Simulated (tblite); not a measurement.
# Geometry relaxation of C4H11BSSi

C4H11BSSi, computed with GFN2-xTB geometry optimisation, gas phase (tblite 0.8.0).

It belongs to a series of runs on one base structure; here: H on C replaced by vinyl.

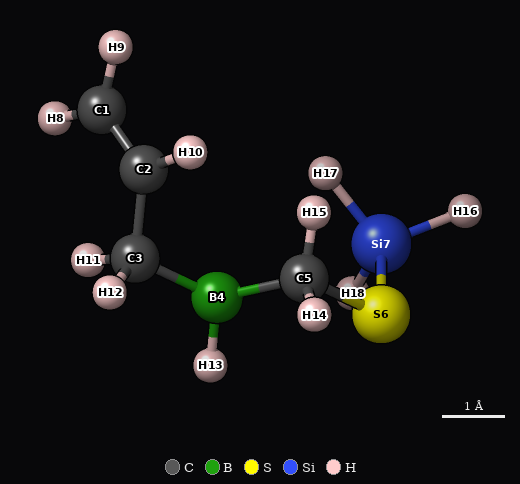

Fig. 1: The structure as given in the input (ball-and-stick view, seen at a tilt; atoms are numbered from 1 in the order of the input). Bond lengths as drawn: B–C 1.58 to 1.60 Å, B–H 1.19 Å, C–C 1.31 to 1.49 Å, C–H 1.08 to 1.12 Å, C–S 1.81 Å, H–Si 1.45 to 1.48 Å and S–Si 2.14 Å.

**Input file**
```
{"job": {"kind": "relax", "xc": "GFN2-xTB", "basis": "xTB"}, "charge": 0, "multiplicity": 1}
C     -2.218200     1.904200    -0.372100
C     -1.923500     0.650600    -0.126200
C     -1.606300    -0.374900    -1.158100
B     -0.153000    -0.962500    -1.004600
C      0.429300    -1.382600     0.428700
S      2.206000    -1.615500     0.197500
Si     3.191700     0.220400    -0.270500
H     -2.286900     2.341100    -1.359400
H     -2.419900     2.541700     0.495300
H     -1.886600     0.326500     0.932000
H     -1.647300     0.189800    -2.128700
H     -2.397100    -1.164200    -1.178400
H      0.207800    -1.657900    -1.901500
H      0.039400    -2.372400     0.775900
H      0.291700    -0.592800     1.170200
H      4.292700     0.452400     0.693600
H      2.198600     1.303600    -0.101100
H      3.672800     0.198800    -1.633700
```

The first line tells a small driver script what to run in tblite; the rest is the geometry in Å.

Run as:
```bash
OMP_NUM_THREADS=1 python <driver script> task.json out
```

**The program's output**
```
step      E/eV     max force
  0    -553.34890    2.451
  1    -553.54758    1.841
  2    -553.71547    0.984
  3    -553.77705    0.703
  4    -553.80271    0.407
  5    -553.81483    0.307
  6    -553.82227    0.262
  7    -553.83002    0.249
  8    -553.83714    0.221
  9    -553.84225    0.174
 10    -553.84542    0.120
 11    -553.84764    0.124
 12    -553.84965    0.118
 13    -553.85193    0.157
 14    -553.85417    0.126
 15    -553.85595    0.090
 16    -553.85737    0.076
 17    -553.85874    0.103
 18    -553.86015    0.097
 19    -553.86147    0.073
 20    -553.86260    0.080
 21    -553.86362    0.078
 22    -553.86465    0.092
 23    -553.86561    0.086
 24    -553.86642    0.068
 25    -553.86715    0.065
 26    -553.86790    0.083
 27    -553.86867    0.094
 28    -553.86937    0.082
 29    -553.86997    0.068
 30    -553.87055    0.062
 31    -553.87113    0.051
 32    -553.87171    0.068
 33    -553.87231    0.066
 34    -553.87299    0.065
 35    -553.87376    0.066
 36    -553.87452    0.058
 37    -553.87516    0.056
 38    -553.87576    0.067
 39    -553.87648    0.083
 40    -553.87736    0.069
 41    -553.87818    0.063
 42    -553.87877    0.047
 43    -553.87927    0.056
 44    -553.87989    0.066
 45    -553.88069    0.076
 46    -553.88163    0.089
 47    -553.88266    0.103
 48    -553.88394    0.100
 49    -553.88581    0.148
 50    -553.88832    0.161
 51    -553.89079    0.110
 52    -553.89268    0.097
 53    -553.89418    0.103
 54    -553.89557    0.141
 55    -553.89726    0.160
 56    -553.89914    0.108
 57    -553.90153    0.099
 58    -553.90261    0.099
 59    -553.90514    0.095
 60    -553.90638    0.064
 61    -553.90703    0.067
 62    -553.90754    0.057
 63    -553.90827    0.060
 64    -553.90916    0.067
 65    -553.91003    0.063
 66    -553.91068    0.050
 67    -553.91113    0.043
 68    -553.91155    0.043
 69    -553.91204    0.048
 70    -553.91263    0.065
 71    -553.91318    0.052
 72    -553.91368    0.067
 73    -553.91426    0.060
 74    -553.91520    0.100
 75    -553.91681    0.110
 76    -553.91836    0.116
 77    -553.91974    0.072
 78    -553.92104    0.093
 79    -553.92272    0.139
 80    -553.92433    0.201
 81    -553.92647    0.160
 82    -553.92816    0.106
 83    -553.92920    0.117
 84    -553.93065    0.126
 85    -553.93243    0.164
 86    -553.93405    0.156
 87    -553.93497    0.149
 88    -553.93675    0.086
 89    -553.93787    0.089
 90    -553.93917    0.100
 91    -553.94045    0.094
 92    -553.94174    0.072
 93    -553.94287    0.085
 94    -553.94402    0.110
 95    -553.94484    0.094
 96    -553.94575    0.077
 97    -553.94654    0.055
 98    -553.94728    0.068
 99    -553.94794    0.053
100    -553.94833    0.064
101    -553.94859    0.047
102    -553.94888    0.043
103    -553.94938    0.055
104    -553.94980    0.066
105    -553.95035    0.059
106    -553.95069    0.033
107    -553.95091    0.036
108    -553.95108    0.041
109    -553.95129    0.054
110    -553.95158    0.048
111    -553.95193    0.044
112    -553.95225    0.040
113    -553.95245    0.028
114    -553.95262    0.030
115    -553.95280    0.032
116    -553.95296    0.028
117    -553.95311    0.022
118    -553.95322    0.019
119    -553.95330    0.013
120    -553.95335    0.013
121    -553.95340    0.017
122    -553.95346    0.017
123    -553.95352    0.018
124    -553.95358    0.015
125    -553.95364    0.015
126    -553.95371    0.019
127    -553.95379    0.022
128    -553.95390    0.024
129    -553.95401    0.022
130    -553.95412    0.023
131    -553.95425    0.023
132    -553.95441    0.033
133    -553.95462    0.037
134    -553.95490    0.042
135    -553.95528    0.050
136    -553.95582    0.052
137    -553.95662    0.087
138    -553.95760    0.120
139    -553.95856    0.098
140    -553.96009    0.082
141    -553.96127    0.072
142    -553.96217    0.071
143    -553.96334    0.084
144    -553.96474    0.101
145    -553.96608    0.084
146    -553.96667    0.108
147    -553.96761    0.076
148    -553.96809    0.051
149    -553.96853    0.050
150    -553.96906    0.054
151    -553.96947    0.052
152    -553.96995    0.040
153    -553.97026    0.040
154    -553.97055    0.042
155    -553.97083    0.039
156    -553.97117    0.041
157    -553.97149    0.042
158    -553.97176    0.031
159    -553.97194    0.020
160    -553.97206    0.019
161    -553.97216    0.020
162    -553.97224    0.032
163    -553.97231    0.021
164    -553.97240    0.022
165    -553.97248    0.023
166    -553.97259    0.023
167    -553.97272    0.025
168    -553.97289    0.027
169    -553.97311    0.027
170    -553.97337    0.030
171    -553.97362    0.028
172    -553.97381    0.024
173    -553.97394    0.027
174    -553.97404    0.020
175    -553.97412    0.017
176    -553.97420    0.020
177    -553.97428    0.019
178    -553.97435    0.017
179    -553.97442    0.016
180    -553.97447    0.014
181    -553.97454    0.018
182    -553.97462    0.020
183    -553.97470    0.019
184    -553.97478    0.018
185    -553.97486    0.021
186    -553.97497    0.030
187    -553.97517    0.042
188    -553.97547    0.051
189    -553.97592    0.058
190    -553.97646    0.056
191    -553.97705    0.072
192    -553.97750    0.063
193    -553.97808    0.071
194    -553.97841    0.040
195    -553.97866    0.030
196    -553.97882    0.031
197    -553.97895    0.025
198    -553.97913    0.033
199    -553.97939    0.041
200    -553.97978    0.043
201    -553.98021    0.048
202    -553.98058    0.066
203    -553.98088    0.061
204    -553.98104    0.062
205    -553.98159    0.041
206    -553.98184    0.034
207    -553.98211    0.053
208    -553.98236    0.056
209    -553.98266    0.034
210    -553.98292    0.026
211    -553.98301    0.030
212    -553.98313    0.028
213    -553.98338    0.037
214    -553.98374    0.047
215    -553.98431    0.076
216    -553.98520    0.099
217    -553.98646    0.177
218    -553.98917    0.177
219    -553.99322    0.207
220    -553.99943    0.286
221    -553.92886    0.958
222    -554.01262    0.308
223    -554.01569    0.203
224    -554.02495    0.311
225    -554.02816    0.332
226    -554.03497    0.238
227    -554.02259    0.596
228    -554.04332    0.172
229    -554.04286    0.214
230    -554.04808    0.118
231    -554.04953    0.114
232    -554.05236    0.120
233    -554.05324    0.083
234    -554.05398    0.053
235    -554.05441    0.039
236    -554.05468    0.032
237    -554.05489    0.022
238    -554.05504    0.024
239    -554.05512    0.028
240    -554.05517    0.021
241    -554.05523    0.017
242    -554.05529    0.017
243    -554.05533    0.014
244    -554.05537    0.014
245    -554.05540    0.011
246    -554.05543    0.012
247    -554.05546    0.010
248    -554.05547    0.007
```

**Trajectory as extended XYZ (Å, eV, eV/Å), 6 of the 249 frames kept, from step=0 to step=248**
```
18
Properties=species:S:1:pos:R:3:forces:R:3 step=0 energy=-553.34890
C    -2.2182    1.9042   -0.3721   -0.2500   0.8120   0.6450
C    -1.9235    0.6506   -0.1262   -0.1510  -0.6910   0.9300
C    -1.6063   -0.3749   -1.1581    0.0200   1.1060  -0.7880
B    -0.1530   -0.9625   -1.0046   -0.8790  -2.2750   0.2450
C     0.4293   -1.3826    0.4287   -0.6240   0.7130  -0.7270
S     2.2060   -1.6155    0.1975    1.2260  -0.6630   0.3010
Si    3.1917    0.2204   -0.2705   -0.2480   0.6470   0.5330
H    -2.2869    2.3411   -1.3594    0.0230  -0.1010   0.1900
H    -2.4199    2.5417    0.4953    0.0630   0.0470  -0.6560
H    -1.8866    0.3265    0.9320   -0.0630   0.0600  -0.7140
H    -1.6473    0.1898   -2.1287   -0.2350  -0.7180   0.4350
H    -2.3971   -1.1642   -1.1784    0.7480   0.4600  -0.0120
H     0.2078   -1.6579   -1.9015    0.2570   0.6260   0.0970
H     0.0394   -2.3724    0.7759    0.3080   0.9390  -0.2030
H     0.2917   -0.5928    1.1702   -0.0670  -0.3920   0.2580
H     4.2927    0.4524    0.6936   -0.3380  -0.2120  -0.2780
H     2.1986    1.3036   -0.1011    0.1540  -0.2670  -0.0560
H     3.6728    0.1988   -1.6337    0.0530  -0.0910  -0.2000
18
Properties=species:S:1:pos:R:3:forces:R:3 step=50 energy=-553.88832
C    -2.1077    1.8894   -0.2790    0.0290   0.0370   0.0000
C    -1.9357    0.5917   -0.1186   -0.0040  -0.0620  -0.0190
C    -1.5264   -0.3456   -1.2077    0.1340  -0.0880  -0.0170
B    -0.1436   -1.0867   -1.0079    0.0810  -0.0190   0.0440
C     0.4500   -1.3110    0.4296   -0.0510   0.0370  -0.0050
S     2.2648   -1.6193    0.5042    0.0280   0.0000  -0.0400
Si    3.0205    0.2090   -0.2984    0.0480   0.1150  -0.0060
H    -1.9769    2.3721   -1.2329    0.0170  -0.0180  -0.0510
H    -2.3812    2.5319    0.5370   -0.0450   0.0610   0.0820
H    -2.0788    0.1409    0.8544   -0.0310   0.0000   0.0170
H    -1.5430    0.1723   -2.1683   -0.0810   0.0220  -0.0080
H    -2.2757   -1.1460   -1.2717    0.0090   0.0350  -0.0410
H     0.4343   -1.4971   -1.9438   -0.0770  -0.0120   0.0480
H     0.0154   -2.2071    0.8834    0.0180   0.0280  -0.0470
H     0.2596   -0.4887    1.1203   -0.0360  -0.0210   0.0110
H     4.2562    0.4456    0.4349   -0.0370  -0.0210  -0.0410
H     2.0114    1.2322   -0.0374    0.0160  -0.0260   0.0300
H     3.2481    0.1228   -1.7392   -0.0210  -0.0680   0.0410
18
Properties=species:S:1:pos:R:3:forces:R:3 step=99 energy=-553.94794
C    -1.8706    1.7726   -0.1137    0.0080  -0.0400   0.0190
C    -2.0262    0.4722   -0.2866   -0.0040   0.0280  -0.0170
C    -1.3217   -0.3369   -1.3271    0.0190   0.0010  -0.0030
B    -0.1793   -1.3050   -0.8327    0.0210  -0.0200   0.0070
C     0.3984   -1.2436    0.6231   -0.0130  -0.0100  -0.0030
S     2.2403   -1.3844    0.6347   -0.0170   0.0300   0.0080
Si    2.7882    0.3785   -0.4360    0.0040  -0.0120   0.0100
H    -1.2053    2.3534   -0.7329    0.0000  -0.0120  -0.0120
H    -2.3963    2.3160    0.6524   -0.0040   0.0020   0.0210
H    -2.7034   -0.0840    0.3510    0.0380   0.0220  -0.0040
H    -0.8547    0.3399   -2.0521   -0.0190   0.0060  -0.0160
H    -2.0607   -0.9126   -1.8925   -0.0120   0.0160  -0.0120
H     0.2686   -2.0837   -1.5844   -0.0010  -0.0060  -0.0070
H     0.0765   -2.1169    1.1942    0.0070  -0.0040   0.0190
H     0.1323   -0.3578    1.2014    0.0300  -0.0090  -0.0170
H     4.2371    0.4106   -0.3240   -0.0510   0.0030   0.0150
H     2.1237    1.5064    0.2071    0.0110   0.0260   0.0140
H     2.3443    0.2815   -1.8230   -0.0170  -0.0210  -0.0200
18
Properties=species:S:1:pos:R:3:forces:R:3 step=149 energy=-553.96853
C    -1.5551    1.8094   -0.1301    0.0000   0.0220  -0.0060
C    -1.8339    0.5363   -0.3409    0.0020  -0.0090   0.0010
C    -1.1580   -0.3435   -1.3414    0.0080   0.0030  -0.0170
B    -0.2472   -1.4914   -0.7463   -0.0080   0.0070   0.0060
C     0.3278   -1.4341    0.7103   -0.0020   0.0190  -0.0110
S     2.1599   -1.3338    0.4735    0.0220  -0.0290   0.0120
Si    2.4313    0.5524   -0.4928    0.0110  -0.0080   0.0080
H    -0.7987    2.3289   -0.6974   -0.0060  -0.0080  -0.0120
H    -2.0738    2.3923    0.6126    0.0130  -0.0030   0.0040
H    -2.6008    0.0471    0.2456   -0.0210   0.0040   0.0300
H    -0.5405    0.2745   -2.0028    0.0110  -0.0090   0.0040
H    -1.9185   -0.7945   -1.9867   -0.0170   0.0120   0.0070
H     0.0507   -2.3931   -1.4294    0.0290  -0.0390  -0.0130
H     0.1966   -2.3440    1.2948    0.0040   0.0020  -0.0210
H     0.0354   -0.5827    1.3227   -0.0140   0.0110   0.0050
H     3.8595    0.7797   -0.3515   -0.0160  -0.0030   0.0050
H     1.6205    1.5325    0.2137   -0.0110   0.0310   0.0260
H     2.0360    0.4702   -1.8949   -0.0050  -0.0030  -0.0280
18
Properties=species:S:1:pos:R:3:forces:R:3 step=198 energy=-553.97913
C    -1.4384    1.9006   -0.3059    0.0070  -0.0320  -0.0050
C    -1.6650    0.5991   -0.2941   -0.0030   0.0120  -0.0100
C    -1.1491   -0.3672   -1.3116   -0.0080  -0.0010   0.0100
B    -0.2540   -1.5548   -0.7726    0.0020  -0.0040   0.0070
C     0.3200   -1.5878    0.6828    0.0030   0.0010   0.0020
S     2.1279   -1.3708    0.3520   -0.0050  -0.0130   0.0080
Si    2.2809    0.6356   -0.3749    0.0200   0.0030  -0.0120
H    -0.8480    2.3642   -1.0813   -0.0070   0.0070   0.0220
H    -1.8332    2.5584    0.4507    0.0150  -0.0060  -0.0140
H    -2.2687    0.1624    0.4925   -0.0010   0.0050  -0.0150
H    -0.6048    0.1847   -2.0850   -0.0150  -0.0200  -0.0170
H    -2.0058   -0.8188   -1.8261   -0.0040   0.0190   0.0080
H     0.0250   -2.4341   -1.4952   -0.0090   0.0060  -0.0030
H     0.2630   -2.5466    1.1952    0.0070   0.0060  -0.0030
H     0.0176   -0.8003    1.3704   -0.0020  -0.0010  -0.0050
H     3.7034    0.8899   -0.2155   -0.0120   0.0240  -0.0030
H     1.4390    1.4846    0.4553    0.0090  -0.0030   0.0160
H     1.8815    0.7074   -1.7779    0.0010  -0.0030   0.0140
18
Properties=species:S:1:pos:R:3:forces:R:3 step=248 energy=-554.05547
C    -1.2562    1.8876   -0.4508    0.0020  -0.0050   0.0000
C    -1.5201    0.5944   -0.3689   -0.0020  -0.0020   0.0000
C    -1.0962   -0.4470   -1.3490   -0.0020  -0.0010   0.0010
B    -0.2669   -1.6737   -0.7152    0.0000  -0.0010  -0.0040
C     0.2912   -1.6228    0.7417   -0.0010   0.0010  -0.0010
S     1.7514   -1.3395   -0.3484    0.0040   0.0020   0.0000
Si    2.1074    0.8063   -0.2678    0.0010   0.0000  -0.0020
H    -0.7080    2.3078   -1.2791    0.0020  -0.0010   0.0020
H    -1.5954    2.5900    0.2930   -0.0010  -0.0020  -0.0020
H    -2.0992    0.2196    0.4675    0.0050   0.0030  -0.0030
H    -0.5596    0.0229   -2.1779   -0.0050   0.0030   0.0020
H    -2.0041   -0.8785   -1.7833    0.0020   0.0000   0.0010
H    -0.3107   -2.7173   -1.2544   -0.0030   0.0030   0.0020
H     0.4721   -2.5281    1.3103   -0.0020  -0.0050   0.0030
H     0.1354   -0.7739    1.3974    0.0000   0.0020  -0.0010
H     3.5593    0.8508   -0.1495    0.0020  -0.0010   0.0010
H     1.4299    1.3138    0.9143   -0.0010   0.0030   0.0000
H     1.6610    1.3939   -1.5210    0.0000   0.0030   0.0000
```

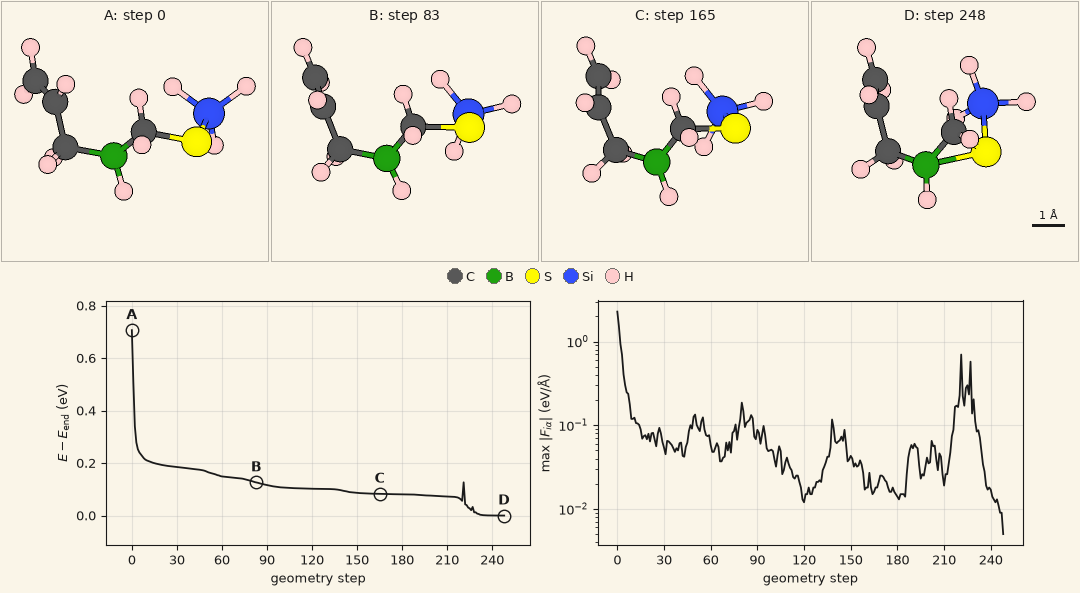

Fig. 2: Frames of the relaxation (ball-and-stick view, seen at a tilt) above the curves, on which the letters mark them (steps are counted from 0).

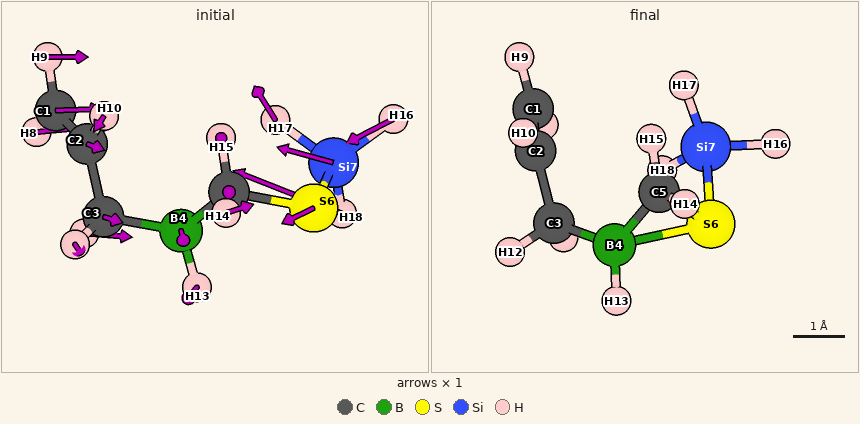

Fig. 3: Before (left) and after (right) the relaxation, at one scale (ball-and-stick view, seen at a tilt). The pink arrows give the displacements, at true length. The largest move after the best rigid fit is that of H18, 2.36 Å. Largest moves by element: H 2.36 Å, Si 1.20 Å, C 1.00 Å, S 0.85 Å, B 0.76 Å. Distances before and after: B4–S6 2.727 → 2.078 Å, B4–C5 1.603 → 1.561 Å, S6–Si7 2.136 → 2.177 Å, C5–S6 1.807 → 1.844 Å. New bonds form: B4–S6 (2.73 → 2.08 Å). Among the angles that change: B4–C5–S6 106.1° → 74.7°, B4–C5–H15 111.8° → 122.6°, B4–C5–H14 112.5° → 121.5°. Over 248 geometry steps the energy falls by 0.707 eV. Largest force component: 2.3 eV/Å at the start, 0.005 eV/Å at the end. (Atoms are counted from 1 in the order of the input.)

**Summary**

- outcome: converged
- total energy: −554.0555 eV
- hardware: 1 CPU thread, shared host
- wall time: 2 s
- peak memory: 0.24 GiB

Hardware used: one thread of Arm Neoverse V1. The machine was shared with other jobs.
